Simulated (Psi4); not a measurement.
# Run report: C2H6F2, interaction calculation (part 1 of 2)

System: C2H6F2.
Method: SAPT0/aug-cc-pVDZ, RHF (Psi4 1.11).

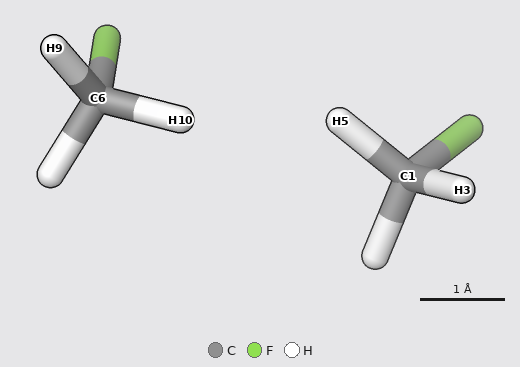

Figure 1. The structure (stick view, seen at a tilt; atoms are numbered from 1 in the order of the input).

**Input file (calc.dat)**
```
memory 1600 MB

molecule {
  0 1
  C     -0.050720     0.032900     0.007820
  F      1.094080    -0.710500    -0.168580
  H     -0.918720    -0.626900    -0.057980
  H     -0.104820     0.796000    -0.771980
  H     -0.019820     0.508500     0.990720
  --
  0 1
  C     -0.302050     3.023380     2.535200
  F      1.053860     2.825080     2.663720
  H     -0.476830     3.905380     1.915020
  H     -0.736470     3.174560     3.526040
  H     -0.748520     2.144490     2.064600
  symmetry c1
  no_reorient
  no_com
}

set {
  basis aug-cc-pVDZ
  scf_type df
  freeze_core true
}

energy_value = energy("sapt0")
```

Run on 1 thread of AMD EPYC (Zen 3), 192 GiB of memory available, shared host.

Launched with:
```bash
psi4 -n 1 calc.dat calc.out
```

**Log**
```
Psi4 1.11 release

   => Loading Basis Set <=

    Name: AUG-CC-PVDZ
    Role: ORBITAL
    Keyword: BASIS

   => Loading Basis Set <=

    Name: AUG-CC-PVDZ
    Role: ORBITAL
    Keyword: BASIS

  //>>>>>>>>>>>>>>>>>>>>>>>>>>>>>>>>>>>//
  //              Dimer HF             //
  //<<<<<<<<<<<<<<<<<<<<<<<<<<<<<<<<<<<//

   => Loading Basis Set <=

    Name: AUG-CC-PVDZ
    Role: ORBITAL
    Keyword: BASIS

         ---------------------------------------------------------
                                   SCF
                              RHF Reference
                        1 Threads,   1525 MiB Core
         ---------------------------------------------------------

  ==> Geometry <==

    Molecular point group: c1
    Full point group: C1

    Geometry (in Angstrom), charge = 0, multiplicity = 1:

       Center              X                  Y                   Z               Mass
    ------------   -----------------  -----------------  -----------------  -----------------
         C           -0.050720000000     0.032900000000     0.007820000000    12.000000000000
         F            1.094080000000    -0.710500000000    -0.168580000000    18.998403162730
         H           -0.918720000000    -0.626900000000    -0.057980000000     1.007825032230
         H           -0.104820000000     0.796000000000    -0.771980000000     1.007825032230
         H           -0.019820000000     0.508500000000     0.990720000000     1.007825032230
         C           -0.302050000000     3.023380000000     2.535200000000    12.000000000000
         F            1.053860000000     2.825080000000     2.663720000000    18.998403162730
         H           -0.476830000000     3.905380000000     1.915020000000     1.007825032230
         H           -0.736470000000     3.174560000000     3.526040000000     1.007825032230
         H           -0.748520000000     2.144490000000     2.064600000000     1.007825032230

  Running in c1 symmetry.

  Rotational constants: A =      0.34199  B =      0.03132  C =      0.02903 [cm^-1]
  Rotational constants: A =  10252.61335  B =    938.98309  C =    870.21171 [MHz]
  Nuclear repulsion =  115.203209570335787

  Charge       = 0
  Multiplicity = 1
  Electrons    = 36
  Nalpha       = 18
  Nbeta        = 18

  ==> Algorithm <==

  SCF Algorithm Type is DF.
  DIIS enabled.
  MOM disabled.
  Fractional occupation disabled.
  Guess Type is SAD.
  Energy threshold   = 1.00e-08
  Density threshold  = 1.00e-08
  Integral threshold = 1.00e-12

  ==> Primary Basis <==

  Basis Set: AUG-CC-PVDZ
    Blend: AUG-CC-PVDZ
    Number of shells: 66
    Number of basis functions: 146
    Number of Cartesian functions: 154
    Spherical Harmonics?: true
    Max angular momentum: 2

   => Loading Basis Set <=

    Name: (AUG-CC-PVDZ AUX)
    Role: JKFIT
    Keyword: DF_BASIS_SCF

  ==> Integral Setup <==

  DFHelper Memory: AOs need 0.088 GiB; user supplied 1.118 GiB.
  SCF_SUBTYPE=INCORE selected. In-core MEM_DF algorithm will be used.
  Using in-core AOs.

  ==> MemDFJK: Density-Fitted J/K Matrices <==

    J tasked:                   Yes
    K tasked:                   Yes
    wK tasked:                   No
    Memory [MiB]:              1144
    Algorithm:                 Core
    Schwarz Cutoff:           1E-12
    Mask sparsity (%):       3.2558
    Fitting Condition:        1E-10

   => Auxiliary Basis Set <=

  Basis Set: (AUG-CC-PVDZ AUX)
    Blend: AUG-CC-PVDZ-JKFIT
    Number of shells: 184
    Number of basis functions: 536
    Number of Cartesian functions: 614
    Spherical Harmonics?: true
    Max angular momentum: 3

  Minimum eigenvalue in the overlap matrix is 4.7305540101E-04.
  Reciprocal condition number of the overlap matrix is 4.6478947222E-05.
    Using symmetric orthogonalization.

  ==> Pre-Iterations <==

  SCF Guess: Superposition of Atomic Densities via on-the-fly atomic UHF (no occupation information).

   -------------------------
    Irrep   Nso     Nmo
   -------------------------
     A        146     146
   -------------------------
    Total     146     146
   -------------------------

  ==> Iterations <==

                           Total Energy        Delta E     RMS |[F,P]|

   @DF-RHF iter SAD:  -276.89739728591985   -2.76897e+02   0.00000e+00
   @DF-RHF iter   1:  -278.03823927250147   -1.14084e+00   2.49120e-03 ADIIS/DIIS
   @DF-RHF iter   2:  -278.10225202730976   -6.40128e-02   1.11036e-03 ADIIS/DIIS
   @DF-RHF iter   3:  -278.11154648016202   -9.29445e-03   2.97950e-04 ADIIS/DIIS
   @DF-RHF iter   4:  -278.11265747937870   -1.11100e-03   6.52624e-05 DIIS
   @DF-RHF iter   5:  -278.11272439393304   -6.69146e-05   1.50163e-05 DIIS
   @DF-RHF iter   6:  -278.11272767430717   -3.28037e-06   2.63654e-06 DIIS
   @DF-RHF iter   7:  -278.11272785279539   -1.78488e-07   3.63297e-07 DIIS
   @DF-RHF iter   8:  -278.11272785646878   -3.67339e-09   8.05846e-08 DIIS
   @DF-RHF iter   9:  -278.11272785665602   -1.87242e-10   1.73948e-08 DIIS
   @DF-RHF iter  10:  -278.11272785666347   -7.44649e-12   4.52692e-09 DIIS
  Energy and wave function converged.

  ==> Post-Iterations <==

    Orbital Energies [Eh]
    ---------------------

    Doubly Occupied:

       1A    -26.298205     2A    -26.291241     3A    -11.322807
       4A    -11.316435     5A     -1.602176     6A     -1.595115
       7A     -0.964310     8A     -0.956468     9A     -0.707621
      10A     -0.703844    11A     -0.697089    12A     -0.695333
      13A     -0.684465    14A     -0.677238    15A     -0.542978
      16A     -0.535504    17A     -0.529383    18A     -0.523009

    Virtual:

      19A      0.029378    20A      0.044910    21A      0.047769
      22A      0.064606    23A      0.069770    24A      0.080149
      25A      0.104693    26A      0.125619    27A      0.143735
      28A      0.148035    29A      0.155493    30A      0.168450
      31A      0.175861    32A      0.196445    33A      0.242615
      34A      0.249869    35A      0.257351    36A      0.262533
      37A      0.279301    38A      0.284414    39A      0.296875
      40A      0.305200    41A      0.326954    42A      0.342619
      43A      0.356637    44A      0.379123    45A      0.383432
      46A      0.399463    47A      0.406522    48A      0.416709
      49A      0.425628    50A      0.439121    51A      0.452886
      52A      0.476334    53A      0.493050    54A      0.504347
      55A      0.527738    56A      0.534210    57A      0.536154
      58A      0.553961    59A      0.560042    60A      0.576996
      61A      0.600151    62A      0.605849    63A      0.615884
      64A      0.626348    65A      0.634522    66A      0.659138
      67A      0.677802    68A      0.690994    69A      0.706676
      70A      0.728912    71A      0.749321    72A      0.768125
      73A      0.796151    74A      0.805281    75A      0.832442
      76A      0.850546    77A      0.959003    78A      0.970253
      79A      0.995054    80A      1.018523    81A      1.042861
      82A      1.116323    83A      1.172484    84A      1.213857
      85A      1.315341    86A      1.345079    87A      1.353505
      88A      1.366583    89A      1.478347    90A      1.491025
      91A      1.503409    92A      1.512171    93A      1.598001
      94A      1.604595    95A      1.628426    96A      1.655584
      97A      1.725652    98A      1.755505    99A      1.790035
     100A      1.791332   101A      1.801368   102A      1.816930
     103A      1.875255   104A      1.901638   105A      1.913855
     106A      1.920657   107A      1.925779   108A      1.948178
     109A      1.977576   110A      2.021379   111A      2.114094
     112A      2.121821   113A      2.220903   114A      2.228879
     115A      2.232098   116A      2.257428   117A      2.258876
     118A      2.277781   119A      2.299304   120A      2.335835
     121A      2.342043   122A      2.392452   123A      2.417554
     124A      2.448567   125A      2.673305   126A      2.687223
     127A      2.708955   128A      2.717773   129A      2.804965
     130A      2.836882   131A      2.896765   132A      2.897703
     133A      2.925120   134A      2.999507   135A      3.523548
     136A      3.566011   137A      4.979192   138A      4.986130
     139A      4.997514   140A      5.007173   141A      5.075813
     142A      5.081575   143A      5.097047   144A      5.100443
     145A      5.112839   146A      5.120612

    Final Occupation by Irrep:
              A
    DOCC [    18 ]
    NA   [    18 ]
    NB   [    18 ]

  @DF-RHF Final Energy:  -278.11272785666347

   => Energetics <=

    Nuclear Repulsion Energy =            115.2032095703357868
    One-Electron Energy =                -613.3454296018771856
    Two-Electron Energy =                 220.0294921748779302
    Total Energy =                       -278.1127278566634686

Computation Completed

Properties will be evaluated at   0.000000,   0.000000,   0.000000 [a0]

Properties computed using the SCF density matrix

 Multipole Moments:

 ------------------------------------------------------------------------------------
     Multipole            Electronic (a.u.)      Nuclear  (a.u.)        Total (a.u.)
 ------------------------------------------------------------------------------------

 L = 1.  Multiply by 2.5417464519 to convert [e a0] to [Debye]
 Dipole X            :        -28.2606719           26.8523657           -1.4083061
 Dipole Y            :        -88.7672924           89.3291114            0.5618190
 Dipole Z            :        -85.7128107           85.7572834            0.0444727
 Magnitude           :                                                    1.5168865

 ------------------------------------------------------------------------------------

	total time  =          3 seconds =       0.05 minutes

  //>>>>>>>>>>>>>>>>>>>>>>>>>>>>>>>>>>>//
  //            Monomer A HF           //
  //<<<<<<<<<<<<<<<<<<<<<<<<<<<<<<<<<<<//

  ==> Geometry <==

    Molecular point group: c1
    Full point group: C1

    Geometry (in Angstrom), charge = 0, multiplicity = 1:

       Center              X                  Y                   Z               Mass
    ------------   -----------------  -----------------  -----------------  -----------------
         C           -0.050720000000     0.032900000000     0.007820000000    12.000000000000
         F            1.094080000000    -0.710500000000    -0.168580000000    18.998403162730
         H           -0.918720000000    -0.626900000000    -0.057980000000     1.007825032230
         H           -0.104820000000     0.796000000000    -0.771980000000     1.007825032230
         H           -0.019820000000     0.508500000000     0.990720000000     1.007825032230
      Gh(C)          -0.302050000000     3.023380000000     2.535200000000    12.000000000000
      Gh(F)           1.053860000000     2.825080000000     2.663720000000    18.998403162730
      Gh(H)          -0.476830000000     3.905380000000     1.915020000000     1.007825032230
      Gh(H)          -0.736470000000     3.174560000000     3.526040000000     1.007825032230
      Gh(H)          -0.748520000000     2.144490000000     2.064600000000     1.007825032230

  Running in c1 symmetry.

  Rotational constants: A =      0.34199  B =      0.03132  C =      0.02903 [cm^-1]
  Rotational constants: A =  10252.61335  B =    938.98309  C =    870.21171 [MHz]
  Nuclear repulsion =   37.451250055602642

  Charge       = 0
  Multiplicity = 1
  Electrons    = 18
  Nalpha       = 9
  Nbeta        = 9

  ==> Iterations <==

                           Total Energy        Delta E     RMS |[F,P]|

   @DF-RHF iter SAD:  -138.41889252900904   -1.38419e+02   0.00000e+00
   @DF-RHF iter   1:  -139.02095154186040   -6.02059e-01   1.76234e-03 ADIIS/DIIS
   @DF-RHF iter   2:  -139.05247410782579   -3.15226e-02   7.85523e-04 ADIIS/DIIS
   @DF-RHF iter   3:  -139.05710384728565   -4.62974e-03   2.04751e-04 ADIIS/DIIS
   @DF-RHF iter   4:  -139.05763924389154   -5.35397e-04   4.75651e-05 DIIS
   @DF-RHF iter   5:  -139.05767427548554   -3.50316e-05   1.08575e-05 DIIS
   @DF-RHF iter   6:  -139.05767598289771   -1.70741e-06   1.85051e-06 DIIS
   @DF-RHF iter   7:  -139.05767607075555   -8.78578e-08   2.45997e-07 DIIS
   @DF-RHF iter   8:  -139.05767607241992   -1.66438e-09   5.37440e-08 DIIS
   @DF-RHF iter   9:  -139.05767607250155   -8.16271e-11   1.10941e-08 DIIS
   @DF-RHF iter  10:  -139.05767607250502   -3.46745e-12   1.91862e-09 DIIS
  Energy and wave function converged.

  ==> Post-Iterations <==

    Final Occupation by Irrep:
              A
    DOCC [     9 ]
    NA   [     9 ]
    NB   [     9 ]

  @DF-RHF Final Energy:  -139.05767607250502

   => Energetics <=

    Nuclear Repulsion Energy =             37.4512500556026424
    One-Electron Energy =                -266.4364782102543359
    Two-Electron Energy =                  89.9275520821466614
    Total Energy =                       -139.0576760725050178

Computation Completed

Properties will be evaluated at   0.000000,   0.000000,   0.000000 [a0]

Properties computed using the SCF density matrix

 Multipole Moments:

 ------------------------------------------------------------------------------------
     Multipole            Electronic (a.u.)      Nuclear  (a.u.)        Total (a.u.)
```

The Psi4 run behind this (10 atoms in its input) took 14 s of wall time on one thread of AMD EPYC 7R43 (Zen 3). The machine was shared, so the time is rough.
